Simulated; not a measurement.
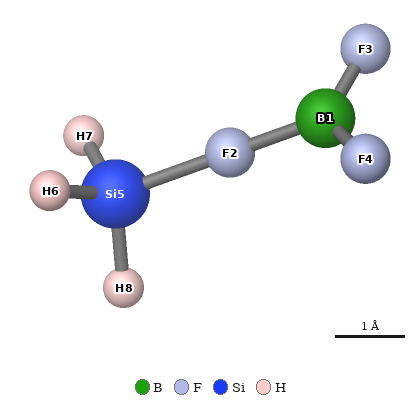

*The starting structure (ball-and-stick view, seen at an oblique angle; atoms are numbered from 1 in the order of the input).*

Bond lengths as drawn: B–F 1.32 to 1.57 Å, F–Si 1.89 Å and H–Si 1.46 Å.

**Geometry relaxation of BSiH₃F₃ (part 1 of 2)**

BSiH₃F₃, multiplicity 2, computed with UKS PBE-D4/6-31G*.

The input holds or restrains some coordinates. It belongs to a series of runs on one base structure; here: pulled along the bonds that form and break, towards end B. Figures and captions count atoms from 1; the log counts them from 0 in places.

Output:
```
The last accepted step is kept in [file] (removed where the run ends without a failure and the disk answers)
Engine: dft, aarch64-unknown-linux-gnu
Functional definition: PBE
  parameter kappa = 0.804
  parameter beta = 0.06672455060314922
  exchange = pbe_x(kappa = kappa, mu = beta*pi^2/3)
  correlation = pbe_c(beta = beta)
863 factors; their error is unknown
mean field evaluation 1: about -16737.7007 eV, gradient 2.8e1 eV
mean field evaluation 2: about -16731.5816 eV, gradient 5.3e1 eV
mean field evaluation 4: about -16740.6426 eV, gradient 9.5e-1 eV
mean field evaluation 8: about -16740.6498 eV, gradient 8.7e-2 eV
mean field evaluation 16: about -16740.5830 eV, gradient 5.8e-5 eV
mean field -16740.58300388 eV, -615.2050782178 hartree, gradient 5.8e-5 eV, S^2 0.752643; 1 other end points of the search recorded, 0 dependent functions left out
the calculation of the forces begins
reference -16740.58304117 eV, -615.2050795883 hartree; 25, 24 occupied and 60, 61 virtual orbitals, 863 factors
relax step   1: F+E_penalty+E_count = -16740.69828813 eV  Δ(F+E_penalty+E_count) = +0.000e0 eV  max|allowed force component| = 3.359e0 eV/Å  E_restraint = 14.88750000 eV  max|allowed force component, restraints' pulls added| = 3.414e1 eV/Å  Δτ_max = 0.0000 Å  (45 SCF iters, accepted)
  distance F 1 - Si 4 = 1.8900 Å
  distance B 0 - F 1 = 1.5700 Å
these checks for a lower state are left out or cut short: starts, cluster_reference, orbital_swaps, neighbouring_geometries, increment
863 factors; their error is unknown
mean field -16740.48607175 eV, -615.2015160280 hartree, gradient 2.3e-5 eV, S^2 0.753519; 0 other end points of the search recorded, 0 dependent functions left out
the calculation of the forces begins
reference -16740.48610824 eV, -615.2015173689 hartree; 25, 24 occupied and 60, 61 virtual orbitals, 863 factors
relax step   2: F+E_penalty+E_count = -16740.59765522 eV  Δ(F+E_penalty+E_count) = +1.006e-1 eV  max|allowed force component| = 1.157e0 eV/Å  E_restraint = 5.96447912 eV  max|allowed force component, restraints' pulls added| = 2.439e1 eV/Å  Δτ_max = 0.1964 Å  (36 SCF iters, accepted)
  distance F 1 - Si 4 = 1.7559 Å
  distance B 0 - F 1 = 1.9116 Å
these checks for a lower state are left out or cut short: starts, cluster_reference, orbital_swaps, neighbouring_geometries, increment
863 factors; their error is unknown
mean field evaluation 32: about -16740.5595 eV, gradient 6.9e-1 eV
mean field -16740.50725153 eV, -615.2022943704 hartree, gradient 9.7e-6 eV, S^2 0.752337; 0 other end points of the search recorded, 0 dependent functions left out
the calculation of the forces begins
reference -16740.50728689 eV, -615.2022956697 hartree; 25, 24 occupied and 60, 61 virtual orbitals, 863 factors
relax step   3: F+E_penalty+E_count = -16740.61809200 eV  Δ(F+E_penalty+E_count) = -2.044e-2 eV  max|allowed force component| = 2.610e0 eV/Å  E_restraint = 1.25470926 eV  max|allowed force component, restraints' pulls added| = 6.020e0 eV/Å  Δτ_max = 0.1948 Å  (35 SCF iters, accepted)
  distance F 1 - Si 4 = 1.5603 Å
  distance B 0 - F 1 = 2.2323 Å
these checks for a lower state are left out or cut short: starts, cluster_reference, orbital_swaps, neighbouring_geometries, increment
863 factors; their error is unknown
mean field -16740.54482136 eV, -615.2036750361 hartree, gradient 7.5e-6 eV, S^2 0.752631; 0 other end points of the search recorded, 0 dependent functions left out
the calculation of the forces begins
reference -16740.54485608 eV, -615.2036763121 hartree; 25, 24 occupied and 60, 61 virtual orbitals, 863 factors
relax step   4: F+E_penalty+E_count = -16740.64841966 eV  Δ(F+E_penalty+E_count) = -3.033e-2 eV  max|allowed force component| = 3.031e0 eV/Å  E_restraint = 0.06973043 eV  max|allowed force component, restraints' pulls added| = 3.031e0 eV/Å  Δτ_max = 0.1974 Å  (34 SCF iters, accepted)
  distance F 1 - Si 4 = 1.5714 Å
  distance B 0 - F 1 = 2.4544 Å
these checks for a lower state are left out or cut short: starts, cluster_reference, orbital_swaps, neighbouring_geometries, increment
863 factors; their error is unknown
mean field -16741.13688390 eV, -615.2254329332 hartree, gradient 1.2e-5 eV, S^2 0.752143; 0 other end points of the search recorded, 0 dependent functions left out
the calculation of the forces begins
reference -16741.13691953 eV, -615.2254342424 hartree; 25, 24 occupied and 60, 61 virtual orbitals, 863 factors
relax step   5: F+E_penalty+E_count = -16741.23874193 eV  Δ(F+E_penalty+E_count) = -5.903e-1 eV  max|allowed force component| = 1.427e0 eV/Å  E_restraint = 0.00161037 eV  max|allowed force component, restraints' pulls added| = 1.452e0 eV/Å  Δτ_max = 0.2000 Å  (34 SCF iters, accepted)
  distance F 1 - Si 4 = 1.6003 Å
  distance B 0 - F 1 = 2.5192 Å
these checks for a lower state are left out or cut short: starts, cluster_reference, orbital_swaps, neighbouring_geometries, increment
863 factors; their error is unknown
mean field -16741.28258435 eV, -615.2307873258 hartree, gradient 1.7e-5 eV, S^2 0.751845; 0 other end points of the search recorded, 0 dependent functions left out
the calculation of the forces begins
reference -16741.28262045 eV, -615.2307886527 hartree; 25, 24 occupied and 60, 61 virtual orbitals, 863 factors
relax step   6: F+E_penalty+E_count = -16741.38722566 eV  Δ(F+E_penalty+E_count) = -1.485e-1 eV  max|allowed force component| = 8.350e-1 eV/Å  E_restraint = 0.01207461 eV  max|allowed force component, restraints' pulls added| = 4.735e-1 eV/Å  Δτ_max = 0.1999 Å  (34 SCF iters, accepted)
  distance F 1 - Si 4 = 1.6132 Å
  distance B 0 - F 1 = 2.5363 Å
these checks for a lower state are left out or cut short: starts, cluster_reference, orbital_swaps, neighbouring_geometries, increment
863 factors; their error is unknown
mean field evaluation 64: about -16741.3918 eV, gradient 3.4e-1 eV
mean field -16741.32540206 eV, -615.2323608479 hartree, gradient 1.2e-5 eV, S^2 0.751744; 0 other end points of the search recorded, 0 dependent functions left out
the calculation of the forces begins
reference -16741.32543817 eV, -615.2323621747 hartree; 25, 24 occupied and 60, 61 virtual orbitals, 863 factors
relax step   7: F+E_penalty+E_count = -16741.43269284 eV  Δ(F+E_penalty+E_count) = -4.547e-2 eV  max|allowed force component| = 7.286e-1 eV/Å  E_restraint = 0.01165748 eV  max|allowed force component, restraints' pulls added| = 1.446e-1 eV/Å  Δτ_max = 0.1342 Å  (35 SCF iters, accepted)
  distance F 1 - Si 4 = 1.6161 Å
  distance B 0 - F 1 = 2.5297 Å
these checks for a lower state are left out or cut short: starts, cluster_reference, orbital_swaps, neighbouring_geometries, increment
863 factors; their error is unknown
mean field -16741.30948919 eV, -615.2317760607 hartree, gradient 9.7e-6 eV, S^2 0.751799; 0 other end points of the search recorded, 0 dependent functions left out
the calculation of the forces begins
reference -16741.30952544 eV, -615.2317773926 hartree; 25, 24 occupied and 60, 61 virtual orbitals, 863 factors
relax step   8: F+E_penalty+E_count = -16741.42100596 eV  Δ(F+E_penalty+E_count) = +1.169e-2 eV  max|allowed force component| = 9.954e-1 eV/Å  E_restraint = 0.01015094 eV  max|allowed force component, restraints' pulls added| = 9.876e-1 eV/Å  Δτ_max = 0.1989 Å  (35 SCF iters, rejected (line search))
  distance F 1 - Si 4 = 1.6160 Å
  distance B 0 - F 1 = 2.5193 Å
these checks for a lower state are left out or cut short: starts, cluster_reference, orbital_swaps, neighbouring_geometries, increment
863 factors; their error is unknown
mean field -16741.33171262 eV, -615.2325927565 hartree, gradient 1.4e-5 eV, S^2 0.751744; 0 other end points of the search recorded, 0 dependent functions left out
the calculation of the forces begins
reference -16741.33174889 eV, -615.2325940893 hartree; 25, 24 occupied and 60, 61 virtual orbitals, 863 factors
relax step   9: F+E_penalty+E_count = -16741.44104195 eV  Δ(F+E_penalty+E_count) = -8.349e-3 eV  max|allowed force component| = 7.073e-1 eV/Å  E_restraint = 0.00987102 eV  max|allowed force component, restraints' pulls added| = 3.089e-1 eV/Å  Δτ_max = 0.0969 Å  (31 SCF iters, accepted)
  distance F 1 - Si 4 = 1.6156 Å
  distance B 0 - F 1 = 2.5188 Å
these checks for a lower state are left out or cut short: starts, cluster_reference, orbital_swaps, neighbouring_geometries, increment
863 factors; their error is unknown
mean field -16741.33456094 eV, -615.2326974303 hartree, gradient 1.6e-5 eV, S^2 0.751723; 0 other end points of the search recorded, 0 dependent functions left out
the calculation of the forces begins
reference -16741.33459705 eV, -615.2326987574 hartree; 25, 24 occupied and 60, 61 virtual orbitals, 863 factors
relax step  10: F+E_penalty+E_count = -16741.44442205 eV  Δ(F+E_penalty+E_count) = -3.380e-3 eV  max|allowed force component| = 7.245e-1 eV/Å  E_restraint = 0.00850176 eV  max|allowed force component, restraints' pulls added| = 9.177e-2 eV/Å  Δτ_max = 0.0524 Å  (30 SCF iters, accepted)
  distance F 1 - Si 4 = 1.6138 Å
  distance B 0 - F 1 = 2.5199 Å
863 factors; their error is unknown
mean field evaluation 96: about -16732.2337 eV, gradient 5.6e1 eV
```

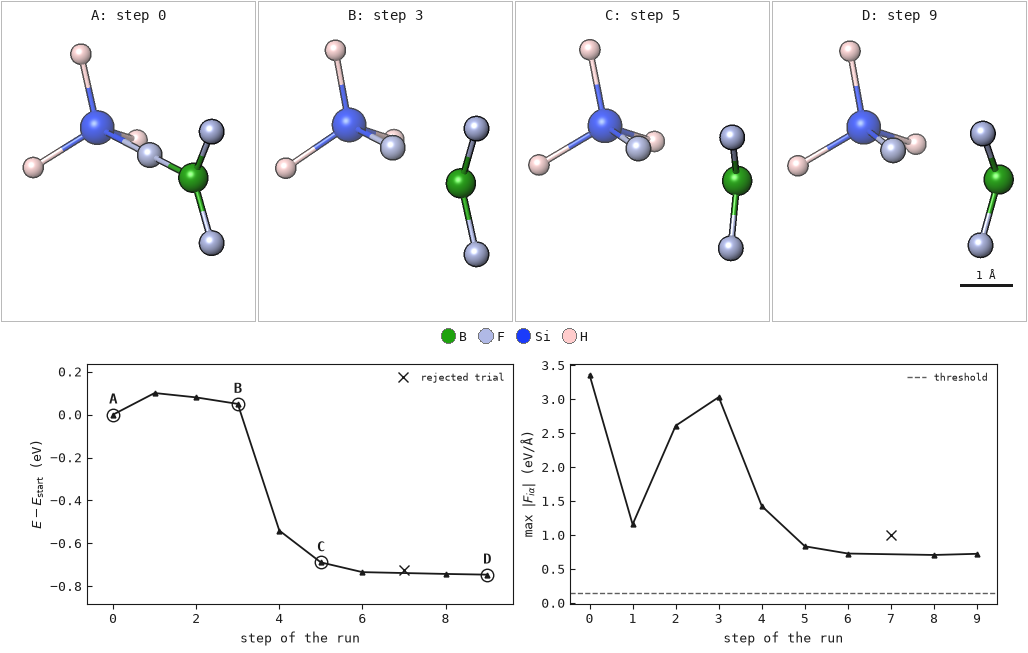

*Frames of the restrained relaxation (ball-and-stick view, seen at an oblique angle) above the curves, on which the letters mark them (the first geometry is step 0 here and step 1 in the log).*

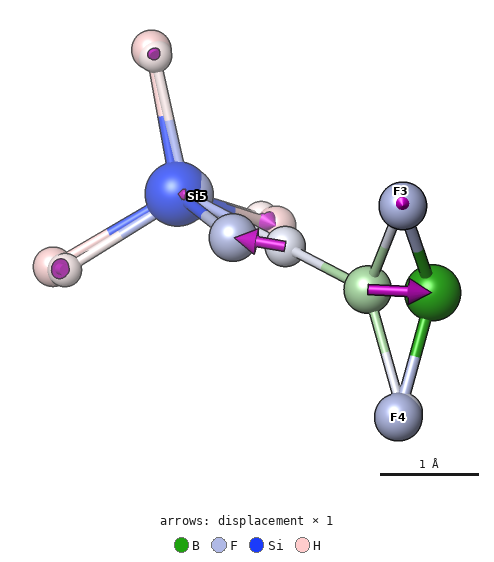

*Start (faint) and end (solid) with the displacements as pink arrows, at true length (ball-and-stick view, seen at an oblique angle). The two geometries are laid on each other by the best rigid fit.*

The atom that moves furthest after the best rigid fit is B1 (0.67 Å). By element the largest moves are B 0.67 Å, F 0.54 Å, H 0.24 Å, Si 0.09 Å. Among the contacts that change: B1–F2 1.570 → 2.520 Å, F2–Si5 1.890 → 1.614 Å, Si5–H6 1.460 → 1.497 Å, B1–F3 1.320 → 1.325 Å. Bonds break: B1–F2 (1.57 → 2.52 Å). Over 9 geometry steps the energy falls by 0.746 eV. Largest force component: 3.4 eV/Å at the start, 0.72 eV/Å at the end. The line search rejected the trial step at point 7 (counted from 0) and went back. (Atoms are counted from 1 in the order of the input.)

```
mean field -16741.33456094 eV, -615.2326974303 hartree, gradient 1.7e-5 eV, S^2 0.751723; 1 other end points of the search recorded, 0 dependent functions left out
the calculation of the forces begins
reference -16741.33459705 eV, -615.2326987574 hartree; 25, 24 occupied and 60, 61 virtual orbitals, 863 factors
Total energy: -16741.44445816 eV, -615.2367360786 hartree
Atom 0 at    -0.008351     0.503986    -0.417194 Å, force    -0.001347     0.090519     0.046606 eV/Å
Atom 1 at     0.067548    -0.405292     1.931693 Å, force     0.033178    -0.182912    -0.724502 eV/Å
Atom 2 at     1.141499    -0.069690    -0.741101 Å, force     0.017051    -0.039416    -0.016472 eV/Å
Atom 3 at    -1.167088    -0.084132    -0.678995 Å, force    -0.015943    -0.038172    -0.011537 eV/Å
Atom 4 at     0.005958    -0.060795     3.507098 Å, force    -0.031619     0.153991     0.703162 eV/Å
Atom 5 at    -0.784229    -1.128605     4.197718 Å, force    -0.002579     0.001190     0.005908 eV/Å
Atom 6 at     1.399386    -0.023596     4.052901 Å, force     0.006536     0.003542     0.000548 eV/Å
Atom 7 at    -0.654724     1.268123     3.700081 Å, force    -0.005277     0.011258    -0.003714 eV/Å
Dipole moment:    -0.006545     0.049223     0.381864 e Å
```

Timing: a run of the PBE-D4/6-31G* relaxation behind this (8 atoms in its input) took 25 s of wall time on 2 threads of Arm Neoverse V1, with a peak memory of 0.17 GiB. The command was `dft run input.yaml --threads 2 --pin off --max-ram 3072MiB --backend cpu --events-out ev --progress --plain --runs-dir out`. The host was shared, so the time is rough. The program was a development build.
